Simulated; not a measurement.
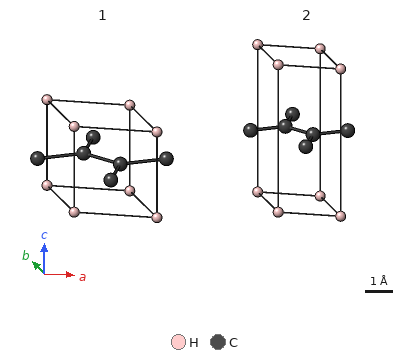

Two geometries of crystalline HC2 (a generated structure, set up in P6/mmm) (coarse preliminary run), drawn at one scale. One is the start of a relaxation, the other its converged end. A ball-and-stick model of the cell of the calculation, seen slightly off an axis.

The calculation used an electronic-structure code, DFT PBE+D3(BJ), scalar-relativistic, plane waves, PAW. (plane-wave cutoff 420 eV; k-point mesh 6 × 6 × 6; occupations gaussian; smearing width 0.1 eV; collinear spin; cell and atoms relaxed; force threshold 0.04 eV/Å; at most 70 steps)

**Which geometry has the lower energy?**

Structure 2 is the relaxed one. After 26 accepted moves (32 points after the start) the energy has fallen by 2066 meV per atom. All forces vanish by symmetry, so only the cell relaxes. Pressure: −49.89 GPa at the start and 0.14 GPa at the end. The line search rejected the trial step at point 18 of the run. At 5 points the geometry stayed and the basis and grid were re-selected for the new cell (energy shift of 23.2 meV per atom at most each time). The atoms keep their places relative to the cell (all moves are under 0.005 Å). The drawn cell changes as follows: a = b 3.228 → 2.436 Å (−24.5 %), c 3.479 → 5.980 Å (+71.9 %); the volume changes by −2.1 %. Near-neighbour distances that change, for instance: C–C 1.864 → 1.407 Å. The space group stays P6/mmm (No. 191). The program noted that the starting moments weren't kept. The run may lie on a higher electronic state than the lowest, so the end point isn't shown to be the ground-state structure.

Run time: the PBE+D3(BJ) cell relaxation behind this (3 atoms in its input) took 2.5 min of wall time on one thread of Intel Xeon at 2.5 GHz (Skylake/Cascade Lake), with a peak memory of 0.33 GiB. Launch command: `dft run input.yaml --threads 1 --pin off --max-ram 2560MiB --backend cpu --events-out ev --progress --plain --runs-dir out`. The host was shared, and the program was a development build.
